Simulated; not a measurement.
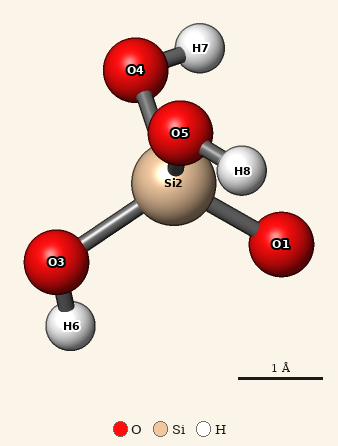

*The structure (ball-and-stick view, seen at a tilt; atoms are numbered from 1 in the order of the input).*

## Run report: SiH3O4 (charge −1), single-point calculation

SiH3O4, charge −1, multiplicity 3, SMILES [O-][Si](O)(O)O, computed with BHLYP/6-31G*, UKS.

The run did not end well. The geometry is that of the parent species in another charge or spin state. The geometry comes from this level: PBE0-D4/def2-TZVPD.

## The input
```yaml
crystal:
  periodic: [false, false, false]
  atoms:
    - {symbol: O, position_ang: [-1.413500, 0.197800, 0.825000]}
    - {symbol: Si, position_ang: [-0.078000, 0.010900, 0.045600]}
    - {symbol: O, position_ang: [1.319300, 0.127500, 0.978800]}
    - {symbol: O, position_ang: [0.191900, 1.122100, -1.191000]}
    - {symbol: O, position_ang: [0.099000, -1.475100, -0.727300]}
    - {symbol: H, position_ang: [1.074100, 0.563800, 1.796600]}
    - {symbol: H, position_ang: [-0.653700, 1.525800, -1.393900]}
    - {symbol: H, position_ang: [-0.539100, -2.072800, -0.333900]}
basis:
  gaussian: {orbitals: 6-31G_st_-spherical.json}
total_charge: -1
magnetization: {spin_polarized: true, initial_magnetization: 2}
hamiltonian: {xc: {name: BHLYP}}
accuracy: high
output: {orbitals: {seedname: orbitals}}
```

Machine: 1 thread of Arm Neoverse V2, 24 GiB of memory available, shared host.

Launched with:
```bash
dft run run.yaml --threads 1 --pin off --max-ram 2610MiB --events-out events.jsonl --progress --plain --runs-dir runs
```

## What the program printed
```
Functional definition: BHLYP
  name "BHLYP"
  parameter a = 0.5
  exchange = (1 - a)*b88_x + a*exact_x
  correlation = lyp_c
1756 factors; integrals over basis functions are off by at most 3.6e-9 eV
mean field evaluation 1: about -16101.7427 eV, gradient 3.4e1 eV
mean field evaluation 2: about -16088.1027 eV, gradient 6.8e1 eV
mean field evaluation 4: about -16105.4903 eV, gradient 2.5e1 eV
mean field evaluation 8: about -16108.5763 eV, gradient 1.1e0 eV
mean field evaluation 16: about -16108.6649 eV, gradient 4.2e-3 eV
mean field evaluation 32: about -16108.6649 eV, gradient 4.3e-5 eV
mean field evaluation 64: about -16108.6649 eV, gradient 2.6e-3 eV
```

## What the run reported

| quantity | value |
| --- | --- |
| outcome | stopped at the time limit |
| wall time | 3.2 min |
| peak memory | 0.47 GiB |

The run was cut off by its time limit, so the output is incomplete.
